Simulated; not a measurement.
```json
{"atom": "C", "x (Å)": "-1.9857", "y (Å)": "1.0477", "z (Å)": "0.1112"}
{"atom": "In", "x (Å)": "0.0904", "y (Å)": "0.5087", "z (Å)": "0.0764"}
{"atom": "C", "x (Å)": "1.6770", "y (Å)": "0.1926", "z (Å)": "1.4852"}
{"atom": "N", "x (Å)": "0.0873", "y (Å)": "-1.5109", "z (Å)": "-1.1718"}
{"atom": "F", "x (Å)": "0.8874", "y (Å)": "1.0791", "z (Å)": "-1.6942"}
{"atom": "H", "x (Å)": "-2.1277", "y (Å)": "2.0095", "z (Å)": "0.6060"}
{"atom": "H", "x (Å)": "-2.3499", "y (Å)": "1.1298", "z (Å)": "-0.9138"}
{"atom": "H", "x (Å)": "-2.5783", "y (Å)": "0.3011", "z (Å)": "0.6433"}
{"atom": "H", "x (Å)": "1.8331", "y (Å)": "1.0810", "z (Å)": "2.0987"}
{"atom": "H", "x (Å)": "2.5992", "y (Å)": "-0.0182", "z (Å)": "0.9419"}
{"atom": "H", "x (Å)": "1.4533", "y (Å)": "-0.6441", "z (Å)": "2.1497"}
{"atom": "H", "x (Å)": "-0.8014", "y (Å)": "-1.9101", "z (Å)": "-1.4470"}
{"atom": "H", "x (Å)": "0.7032", "y (Å)": "-2.2607", "z (Å)": "-0.8830"}
{"atom": "H", "x (Å)": "0.4990", "y (Å)": "-1.0347", "z (Å)": "-1.9739"}
```

Geometry: PBE0-D4/def2-TZVP; core potentials replace the inner electrons of In.

Theory: RKS PBE0-D4/def2-TZVPP.

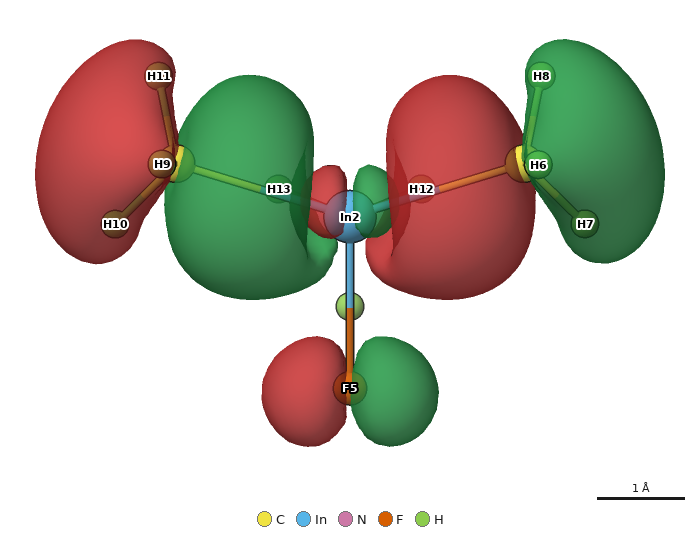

C2H9FInN (SMILES [CH3][In-]([CH3])([NH3+])[F]). The HOMO at ±0.08 Å⁻³ᐟ² (green and red are the two phases), seen from one side.

What is the character of this orbital?

Answer. Its weight (Hirshfeld) is mainly on C1 (about 25 %), C3 (about 25 %), In2 (about 20 %) and F5 (about 5 %). Its energy is −7.10 eV.

Run time: the PBE0-D4/def2-TZVPP single point behind this (14 atoms in its input) needed 4.3 s (wall time) on 4 threads of Arm Neoverse V2. Command: `dft run in.yaml --threads 4 --pin off --events-out ev --progress --plain --max-ram 11315MiB`. The host was shared, so the time is rough. The program was a development build.
